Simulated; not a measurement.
# Thickness series of a HfN/AlN/TaN junction

Aim: the conductance of HfN/AlN/TaN junctions as the barrier thickens. The lower electrode is HfN rock salt(001), the upper one TaN rock salt(001); the barrier is AlN zinc blende(001) (N and N faces). In the first transport cell, after relaxation, the nearest pair of electrode and barrier is Hf–N at 2.28 Å, at a slant, at the lower face and Ta–N at 2.17 Å, at a slant, at the upper one. All share a net of side 3.203 Å, which strains the lower electrode by +0.0 %, the upper one by +2.5 % and the barrier by +2.9 %, against typed lattice constants near PBE's. The first steps treat the bulk electrodes alone.

Program: an electronic-structure code. Level of theory: PBE DFT, plane waves, PAW files, in the first sound run; inputs show where later runs differ. Results are calculated unless marked as measured.

### Step 1. The starting structure

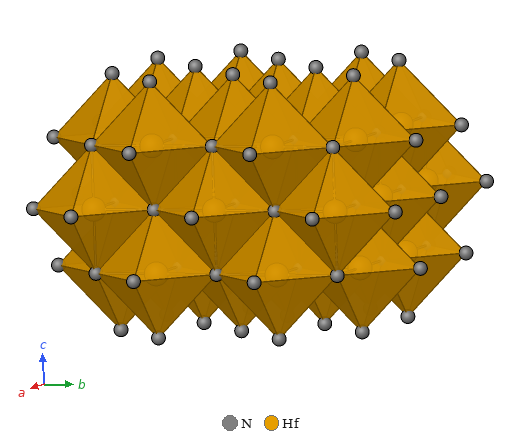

The cell as given, slightly off an axis (nitrogen grey, hafnium orange). 2×2×1 cells are drawn. This picture shows the conventional cell, with its axes. Some periodic images of atoms are drawn too.

Coordinates:

```cif
data_structure
_symmetry_space_group_name_H-M 'P 1'
_symmetry_Int_Tables_number 1
_cell_length_a 3.2030
_cell_length_b 3.2030
_cell_length_c 4.5302
_cell_angle_alpha 90.000
_cell_angle_beta 90.000
_cell_angle_gamma 90.000
_cell_volume 46.48
loop_
_atom_site_label
_atom_site_type_symbol
_atom_site_fract_x
_atom_site_fract_y
_atom_site_fract_z
_atom_site_occupancy
N1 N 0.00000 0.00000 0.00000 1
Hf2 Hf 0.50000 0.50000 0.00000 1
N3 N 0.50000 0.50000 0.50000 1
Hf4 Hf 0.00000 0.00000 0.50000 1
```

### Step 2. Layer spacing of the electrode, electrode HfN rock salt(001)

The electrode is held to the junction's net and relaxed along the normal; its spacing is used for the ideal lead layers.

input.yaml

```yaml
crystal:
  lattice:
    - [3.203, 0.0, 0.0]
    - [0.0, 3.203, 0.0]
    - [0.0, 0.0, 4.5301917718]
  atoms:
    - { symbol: "N", position: [0.0, 0.0, 0.0] }
    - { symbol: Hf, position: [0.5, 0.5, 0.0] }
    - { symbol: "N", position: [0.5, 0.5, 0.5] }
    - { symbol: Hf, position: [0.0, 0.0, 0.5] }
kpoints:
  mp_grid: { grid: [10, 10, 7] }
scf:
  occupations: { method: fermi_dirac, width: 0.1 }
  max_iter: 150
hamiltonian:
  xc: pbe
relax:
  f_tol: 0.01
  max_steps: 40
  cell: { fix: [a, b, angles] }
```

The run is started by

```sh
$ dft run input.yaml --threads 8 --pin off --max-ram 24576MiB --backend cpu --events-out ev --progress --plain --runs-dir out
```

Numbers of over 12 decimals in the logs are rounded to 6 here.

Output:

```text
Engine: dft, aarch64-unknown-linux-gnu
Pseudopotentials: kind: paw
Pseudopotential: N, paw, valence charge 5, recommended cutoff 420 eV (normal), N.paw
Pseudopotential: Hf, paw, valence charge 26, recommended cutoff 420 eV (normal), Hf.paw
Functional definition: PBE
  parameter kappa = 0.804
  parameter beta = 0.066725
  exchange = pbe_x(kappa = kappa, mu = beta*pi^2/3)
  correlation = pbe_c(beta = beta)
Crystal: 4 atoms, lattice volume = 46.476 Å³
Basis set: ecut = 420 eV, 919 PW (Γ), exchange–correlation on 48×48×64 points (8 copies of the dense FFT grid, shifted against one another)
Bands: 38, of which v1, the nominal top of the filled ones, is band 31 counted from 1 (30 counted from 0)
Symmetry: 32 space group operations
Space group: I4/mmm (ITA 139), of the structure as read, at distance tolerance 3.6e-5 Å
k-points: 84 of 700
Non-local potential: N, projectors of the file, l = 0: 2, l = 1: 2, l = 2: 1
Non-local potential: Hf, projectors of the file, l = 0: 3, l = 1: 2, l = 2: 2, l = 3: 3
PAW form: soft (Blöchl's): semilocal exchange-correlation on the pseudo side does not see the compensation charge
PAW one-centre angular grid: N, 110 points (default); XC on 64 Gauss nodes
PAW one-centre angular grid: Hf, 590 points (default); XC on 64 Gauss nodes
Initial density: superposition of atomic densities (neutral atoms: chi_scale 0, normalization atom), corrected by the library's trained network
Initial wavefunctions: pseudopotential atomic-orbital guess
Functional: x = pbe(κ = 0.804, μ = 0.219515), c = pbe(β = 0.066725)
SCF iter   1: F=—  HF=-32217.394818 eV  |F-HF|=—  |Δ(HF+E_count)|=         —  Δρ=5.41e-3  dr2=1.66e-2  ethr=1.77e-3  ⟨swp⟩=4.7  Hψ=9952  notcnv=0  defer=4
preconditioner: auto → Kerker (q_TF=auto, 2.863 Å⁻¹)  [metal: Δε(μ)=0.028 eV  Ē_g=18.276 eV  σ=0.100 eV  W_gap=0.07  n_scr=20 (ndim 8)  ℏωp=41.5 eV  f_vac=0.000  D(μ)=1.32/eV (n_scr^D=6)]
SCF iter   2: F=—  HF=-32217.390891 eV  |F-HF|=—  |Δ(HF+E_count)|=   3.93e-3  Δρ=1.33e-3  dr2=8.11e-4  ethr=2.67e-5  ⟨swp⟩=2.0  Hψ=5162  notcnv=0  defer=11
SCF iter   3: F=—  HF=-32217.390631 eV  |F-HF|=—  |Δ(HF+E_count)|=   2.59e-4  Δρ=7.30e-4  dr2=1.58e-4  ethr=1.31e-6  ⟨swp⟩=2.8  Hψ=5408  notcnv=0  defer=11
SCF iter   4: F=—  HF=-32217.390616 eV  |F-HF|=—  |Δ(HF+E_count)|=   1.51e-5  Δρ=2.92e-4  dr2=1.84e-5  ethr=2.55e-7  ⟨swp⟩=2.0  Hψ=5762  notcnv=0  defer=11
SCF iter   5: F=—  HF=-32217.390502 eV  |F-HF|=—  |Δ(HF+E_count)|=   1.15e-4  Δρ=6.65e-5  dr2=8.51e-7  ethr=2.97e-8  ⟨swp⟩=2.8  Hψ=6018  notcnv=0  defer=11
SCF iter   6: F=—  HF=-32217.390501 eV  |F-HF|=—  |Δ(HF+E_count)|=   3.48e-7  Δρ=1.34e-5  dr2=5.64e-8  ethr=1.61e-10  ⟨swp⟩=5.5  Hψ=13794  notcnv=0
SCF iter   7: F=-32217.390501 eV  HF=-32217.390501 eV  |F-HF|=5.03e-9  |Δ(HF+E_count)|=   1.21e-8  Δρ=3.29e-6  dr2=3.80e-9  ethr=9.09e-11  ⟨swp⟩=4.4  Hψ=11610  notcnv=0
SCF 1 converged in 7 iterations: F = -32217.390501 eV  dr2 = 3.80e-9
  greatest PAW one-centre occupation: 0.998 electrons in one spin orbital (limit 2), on the Hf atom at site 3 (counted from 0), in its partial waves of l = 0
relax step   1: F+E_penalty+E_count = -32217.39050119 eV  Δ(F+E_penalty+E_count) = +0.000e0 eV  max|allowed force component| = 2.248e-29 eV/Å  Δτ_max = 0.0000 Å  P = +3.262 GPa  Ω = 46.476 Å³  fix = [a, b, alpha, beta, gamma]  reactions: a +3.329, b +3.329 GPa  (7 SCF iters, dr2 threshold 1.00e-7 eV, accepted)
Crystal: 4 atoms, lattice volume = 46.757 Å³
Initial density: handed on by an earlier stage of this run
Initial wavefunctions: those handed on with the density
iter 1 solved again at ethr=1.26e-6 eV; its pass at ethr=3.10e-3 eV (dr2=7.82e-4 eV) is discarded
SCF iter   1: F=—  HF=-32217.392333 eV  |F-HF|=—  |Δ(HF+E_count)|=         —  Δρ=1.52e-3  dr2=8.32e-4  ethr=1.26e-6  ⟨swp⟩=2.1  Hψ=14388  notcnv=0
preconditioner: auto → Kerker (q_TF=auto, 2.860 Å⁻¹)  [metal: Δε(μ)=0.007 eV  Ē_g=18.277 eV  σ=0.100 eV  W_gap=0.02  n_scr=20 (ndim 8)  ℏωp=41.4 eV  f_vac=0.000  D(μ)=1.33/eV (n_scr^D=6)]
SCF iter   2: F=—  HF=-32217.392124 eV  |F-HF|=—  |Δ(HF+E_count)|=   2.09e-4  Δρ=7.80e-4  dr2=2.25e-4  ethr=1.26e-6  ⟨swp⟩=2.0  Hψ=4381  notcnv=0
SCF iter   3: F=—  HF=-32217.391955 eV  |F-HF|=—  |Δ(HF+E_count)|=   1.69e-4  Δρ=2.50e-4  dr2=3.10e-5  ethr=3.62e-7  ⟨swp⟩=2.5  Hψ=5510  notcnv=0
SCF iter   4: F=—  HF=-32217.391944 eV  |F-HF|=—  |Δ(HF+E_count)|=   1.07e-5  Δρ=1.09e-4  dr2=3.82e-6  ethr=4.99e-8  ⟨swp⟩=2.0  Hψ=5810  notcnv=0
SCF iter   5: F=—  HF=-32217.391940 eV  |F-HF|=—  |Δ(HF+E_count)|=   3.81e-6  Δρ=5.91e-5  dr2=6.19e-7  ethr=6.16e-9  ⟨swp⟩=2.0  Hψ=5805  notcnv=0
SCF iter   6: F=-32217.391941 eV  HF=-32217.391941 eV  |F-HF|=7.36e-9  |Δ(HF+E_count)|=   9.78e-8  Δρ=8.49e-6  dr2=2.04e-8  ethr=6.45e-10  ⟨swp⟩=4.5  Hψ=11709  notcnv=0
SCF 2 converged in 6 iterations: F = -32217.391941 eV  dr2 = 2.04e-8
relax step   2: F+E_penalty+E_count = -32217.39194057 eV  Δ(F+E_penalty+E_count) = -1.439e-3 eV  max|allowed force component| = 1.037e-28 eV/Å  Δτ_max = 0.0000 Å  P = +1.615 GPa  Ω = 46.757 Å³  energy of the carried Pulay correction = -8.562e-4 eV  fix = [a, b, alpha, beta, gamma]  reactions: a +2.654, b +2.654 GPa  (6 SCF iters, dr2 threshold 4.00e-7 eV, accepted)
Crystal: 4 atoms, lattice volume = 46.721 Å³
iter 1 solved again at ethr=1.94e-8 eV; its pass at ethr=3.10e-3 eV (dr2=1.20e-5 eV) is discarded
SCF iter   1: F=—  HF=-32217.392196 eV  |F-HF|=—  |Δ(HF+E_count)|=         —  Δρ=1.94e-4  dr2=1.31e-5  ethr=1.94e-8  ⟨swp⟩=2.2  Hψ=13885  notcnv=0
preconditioner: auto → Kerker (q_TF=auto, 2.860 Å⁻¹)  [metal: Δε(μ)=0.005 eV  Ē_g=18.276 eV  σ=0.100 eV  W_gap=0.01  n_scr=20 (ndim 8)  ℏωp=41.4 eV  f_vac=0.000  D(μ)=1.33/eV (n_scr^D=6)]
SCF iter   2: F=—  HF=-32217.392106 eV  |F-HF|=—  |Δ(HF+E_count)|=   9.01e-5  Δρ=9.84e-5  dr2=3.49e-6  ethr=1.94e-8  ⟨swp⟩=2.0  Hψ=4941  notcnv=0
SCF iter   3: F=—  HF=-32217.392105 eV  |F-HF|=—  |Δ(HF+E_count)|=   1.18e-6  Δρ=3.30e-5  dr2=5.22e-7  ethr=5.63e-9  ⟨swp⟩=2.9  Hψ=5893  notcnv=0
SCF iter   4: F=-32217.392105 eV  HF=-32217.392105 eV  |F-HF|=1.46e-7  |Δ(HF+E_count)|=   1.95e-7  Δρ=1.33e-5  dr2=5.61e-8  ethr=6.45e-10  ⟨swp⟩=4.8  Hψ=12278  notcnv=0
SCF 3 converged in 4 iterations: F = -32217.392105 eV  dr2 = 5.61e-8
relax step   3: F+E_penalty+E_count = -32217.39210460 eV  Δ(F+E_penalty+E_count) = -1.640e-4 eV  max|allowed force component| = 6.469e-29 eV/Å  Δτ_max = 0.0000 Å  P = +1.822 GPa  Ω = 46.721 Å³  energy of the carried Pulay correction = -7.463e-4 eV  fix = [a, b, alpha, beta, gamma]  reactions: a +2.741, b +2.741 GPa  (4 SCF iters, dr2 threshold 4.00e-7 eV, accepted)
Initial wavefunctions: pseudopotential atomic-orbital guess (no wavefunctions were taken with the density)
iter 1 solved again at ethr=6.11e-9 eV; its pass at ethr=3.10e-3 eV (dr2=3.79e-6 eV) is discarded
SCF iter   1: F=—  HF=-32217.392987 eV  |F-HF|=—  |Δ(HF+E_count)|=         —  Δρ=4.12e-5  dr2=1.61e-7  ethr=6.11e-9  ⟨swp⟩=4.1  Hψ=21033  notcnv=0
preconditioner: auto → Kerker (q_TF=auto, 2.860 Å⁻¹)  [metal: Δε(μ)=0.005 eV  Ē_g=18.277 eV  σ=0.100 eV  W_gap=0.01  n_scr=20 (ndim 8)  ℏωp=41.4 eV  f_vac=0.000  D(μ)=1.33/eV (n_scr^D=6)]
SCF iter   2: F=—  HF=-32217.392899 eV  |F-HF|=—  |Δ(HF+E_count)|=   8.79e-5  Δρ=2.05e-5  dr2=4.63e-8  ethr=2.59e-10  ⟨swp⟩=2.2  Hψ=5903  notcnv=0
SCF iter   3: F=—  HF=-32217.392899 eV  |F-HF|=—  |Δ(HF+E_count)|=   5.03e-8  Δρ=8.20e-6  dr2=9.79e-9  ethr=7.47e-11  ⟨swp⟩=2.1  Hψ=3774  notcnv=0
SCF iter   4: F=—  HF=-32217.392899 eV  |F-HF|=—  |Δ(HF+E_count)|=   7.81e-9  Δρ=1.46e-6  dr2=8.33e-10  ethr=1.58e-11  ⟨swp⟩=2.0  Hψ=5824  notcnv=0
SCF iter   5: F=—  HF=-32217.392899 eV  |F-HF|=—  |Δ(HF+E_count)|=  7.28e-11  Δρ=5.46e-7  dr2=1.33e-10  ethr=1.34e-12  ⟨swp⟩=2.3  Hψ=5691  notcnv=0
SCF iter   6: F=-32217.392899 eV  HF=-32217.392899 eV  |F-HF|=7.28e-12  |Δ(HF+E_count)|=  1.38e-10  Δρ=1.98e-7  dr2=1.70e-11  ethr=1.00e-12  ⟨swp⟩=5.4  Hψ=13743  notcnv=0
SCF 4 converged in 6 iterations: F = -32217.392899 eV  dr2 = 1.70e-11
relax step   4: F+E_penalty+E_count = -32217.39289947 eV  Δ(F+E_penalty+E_count) = -7.949e-4 eV  max|allowed force component| = 6.981e-29 eV/Å  Δτ_max = 0.0000 Å  P = +1.841 GPa  Ω = 46.721 Å³  fix = [a, b, alpha, beta, gamma]  reactions: a +2.754, b +2.754 GPa  stress off target by 1.34e-2 GPa on what of the cell is left free  SCF on the basis re-selected at this cell (its energy is not comparable with the rows above)  (6 SCF iters)
basis re-selected at this cell: Δ(F+E_penalty+E_count) = -7.949e-4 eV, ΔP = +0.019 GPa vs the last step (what re-selecting the basis moved, of the pressure what is left beyond the Pulay correction that the steps carried, after the strain that the cell walked since its last selection, with what the two solves' SCF thresholds leave and, on support functions, any second-order correction that the steps lacked; it is no m [...]
SCF converged after 6 iterations
Free energy (F): -32217.392899 eV
Harris-Foulkes:  -32217.392899 eV  (|F-HF|=7.28e-12)
Internal energy: -32217.350097 eV  (E = F + TS)
E sigma→0 (E₀):  -32217.371498 eV
Entropy (-TS):   -0.042802 eV (-10.701 meV/atom)
Fermi energy:    23.631477 eV
--- Per-component energies (eV) ---
  E_band       = 343.808181
  E_kinetic    = 1112.592960
  E_local      = -9513.751124  (includes V_loc(G=0)·N_el)
  E_nonlocal   = -2397.094873
  E_hartree    = 4510.905984
  E_xc         = -723.047549
  E_vxc        = -689.381054  (∫ρ·V_xc dr)
  E_paw        = -14109.131318  (= ΣΔE_a)
  E_vpaw       = 2809.630230  (= ΣTr[D̂ρ^β])
  E_aug_tail   = 0.000193  (compensation charges beyond the density's cutoff)
  E_ewald      = -11097.824370
  E_smearing   = -0.042802  (= −TS)
  E_closure    = -0.000000  (closes the sum)
  Σ components = -32217.392899   (vs F -32217.392899, Δ=0.00e0)
--- Forces (eV/Å), atoms counted from 1 ---
  atom   1  N      0.00000000     0.00000000     0.00000000
  atom   2  Hf     0.00000000    -0.00000000     0.00000000
  atom   3  N      0.00000000    -0.00000000     0.00000000
  atom   4  Hf     0.00000000     0.00000000    -0.00000000
  max |Σ_I F_I| component: 3.31e-29 eV/Å
--- Stress (GPa, compression-positive) ---
        2.754301       0.000000       0.000000
        0.000000       2.754301       0.000000
        0.000000       0.000000       0.013386
  P = ⅓ Tr σ = 1.8407 GPa (18.407 kbar)
--- Relaxed structure (3 steps of the walk, 3 accepted, 1 SCFs on fresh bases) ---
  F+E_penalty+E_count = -32217.39289947 eV   max|allowed force component| = 6.981e-29 eV/Å   (the final SCF, on the basis selected at the relaxed cell)
  cell:  # Å, volume = 46.7210 Å³
    - [3.203, 0, 0.0]
    - [0, 3.203, 0.0]
    - [0.0, 0.0, 4.554052]
  atoms:
    - { symbol: N, position: [0, 0, 0.0] }
    - { symbol: Hf, position: [0.500000, 0.500000, 0.0] }
    - { symbol: N, position: [0.500000, 0.500000, 0.5] }
    - { symbol: Hf, position: [0, 0, 0.5] }
```

Elapsed: 3.7 s, on 8 threads of Arm Neoverse V2, shared host; peak memory 0.48 GiB.

Relaxation path:

| step | energy less that of the first step (eV) | largest force component (eV/Å) | pressure (GPa) | volume (Å³) |
| --- | --- | --- | --- | --- |
| 1 | 0.0000 | 0.0000 | 3.26 | 46.48 |
| 2 | -0.0014 | 0.0000 | 1.62 | 46.76 |
| 3 | -0.0016 | 0.0000 | 1.82 | 46.72 |
| 4* | -0.0024 | 0.0000 | 1.84 | 46.72 |

Relaxation steps marked * repeat the geometry before them on a plane-wave basis chosen anew for their cell, so energy and pressure can jump there.

Forces are held to the 32 operations that the run works with; a distortion that breaks them can't arise in this run.

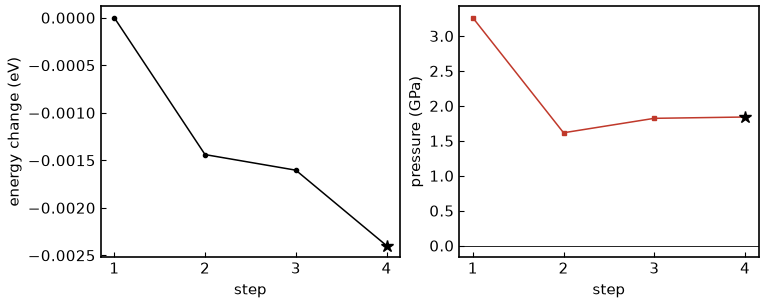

Energy and pressure along the relaxation. Stars mark steps on a basis chosen anew.

| cell as run | before | after | change |
| --- | --- | --- | --- |
| a (Å) | 3.203 | 3.203 | +0.0 % |
| b (Å) | 3.203 | 3.203 | +0.0 % |
| c (Å) | 4.530 | 4.554 | +0.5 % |
| volume (Å³/atom) | 11.62 | 11.68 | +0.5 % |

The relaxed structure:

```xyz
4
Lattice="3.2030 0.0000 0.0000 0.0000 3.2030 0.0000 0.0000 0.0000 4.5541" Properties=species:S:1:pos:R:3 pbc="T T T"
N     0.0000    0.0000    0.0000
Hf    1.6015    1.6015    0.0000
N     1.6015    1.6015    2.2770
Hf    0.0000    0.0000    2.2770
```

Numbers from this step:

```
free energy  : -32217.3929 eV
Fermi energy : 23.63 eV
pressure     : 1.841 GPa
```

(Part 1 of 8 ends here.)

[Logs are printed without paths, hosts, clocks, repeated set-up lines and the standing remarks that a program may print on its own settings, such as how far it seeks lower states.]

[Hosts, paths, dates, database ids (printed as entryN), source tags and the programs' standing remarks are cut or masked in the printed files.]
